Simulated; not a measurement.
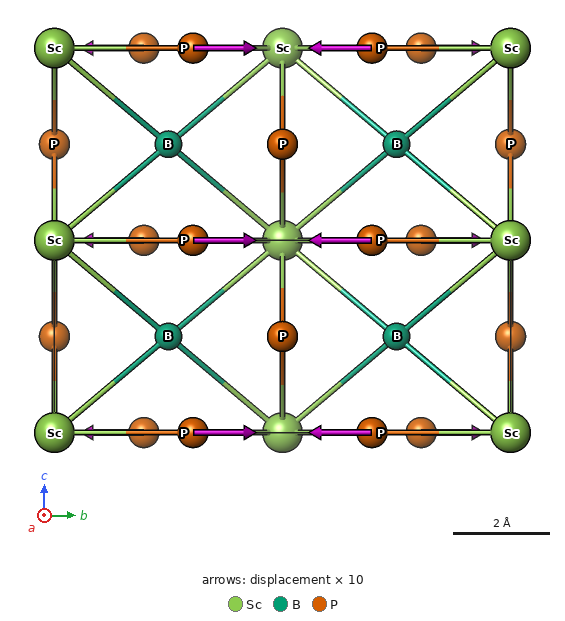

This is a relaxation of a crystal of ScB2P3 (a generated structure, set up in Cmmm) (coarse preliminary run). The starting structure is drawn; purple arrows show the displacements (the part carried along by the change of the cell is left out), 10 times their true length.

Style: ball-and-stick. Shown: the conventional cell (2 times the calculation's cell), repeated 1 × 1 × 2 with one cell outlined, along the a axis. Lengths and directions refer to the drawn axes.

Theory: DFT PBE, scalar-relativistic, plane waves, PAW.

Input
```yaml
crystal:
  lattice:
    - [1.9725099383, -4.8016636894, 0.0]
    - [1.9725099383, 4.8016636894, 0.0]
    - [0.0, 0.0, 4.0473199958]
  atoms:
    - { symbol: Sc, position: [0.0, 0.0, 0.0] }
    - { symbol: B, position: [0.5, 0.0, 0.5] }
    - { symbol: B, position: [0.0, 0.5, 0.5] }
    - { symbol: P, position: [0.6960868757, 0.3039131243, 0.0] }
    - { symbol: P, position: [0.3039131243, 0.6960868757, 0.0] }
    - { symbol: P, position: [0.5, 0.5, 0.5] }
basis:
  ecutwfc: 420
kpoints:
  mp_grid: { grid: [6, 6, 4] }
hamiltonian:
  xc: pbe
scf:
  occupations: { method: gaussian, width: 0.1 }
  lower_state_search: "off"
output:
  forces: true
  stress: true
  eigenvalues: true
relax:
  adjacent_minimum: "off"
  f_tol: 0.04
  max_steps: 70
  cell: { stress_tol: 0.4 }
```

Launched with:
```bash
dft run input.yaml --threads 1 --pin off --max-ram 2560MiB --backend cpu --events-out ev --progress --plain --runs-dir out
```

### Atoms of which element are displaced furthest, and by how much?

Phosphorus: up to 0.14 Å, against 0.00 Å for boron.

### Describe the change and its energy.

The energy falls by 365 meV per atom in 15 accepted moves (17 points after the start). Largest force component: 0.11 eV/Å at the start, 0.001 eV/Å at the end. Pressure: −0.26 GPa at the start and −0.11 GPa at the end. At 2 points the geometry stayed and the basis and grid were re-selected for the new cell (energy shift of 37.3 meV per atom at most each time). The largest moves relative to the cell, 0.14 Å, are those of P4 and P5. P5 goes along −b. B and Sc stay in place. Cell: a 3.945 → 3.191 Å (−19.1 %), b 9.603 → 13.904 Å (+44.8 %), c 4.047 → 4.075 Å (+0.7 %). Volume +17.9 %. Near-neighbour distances that change, for instance: Sc1–P4 2.919 → 4.362 Å, B2–P6 2.596 → 3.566 Å, Sc1–B2 3.291 → 4.107 Å, Sc1–Sc1 3.945 → 3.191 Å. Bond angles that change, for instance: P5–P4–P5 124.6° → 84.0°, Sc1–P4–P5 71.4° → 106.4°, Sc1–P4–Sc1 92.7° → 63.3°. The space group stays Cmmm (No. 65).

Limits of the set-up: the k-point mesh may be coarse for a cell with partly filled bands.

Run time: the PBE cell relaxation behind this (6 atoms in its input) took 3.4 min of wall time on one thread of Intel Xeon at 2.5 GHz (Skylake/Cascade Lake), with a peak memory of 0.45 GiB. The host was shared with other jobs. The program was a development build.
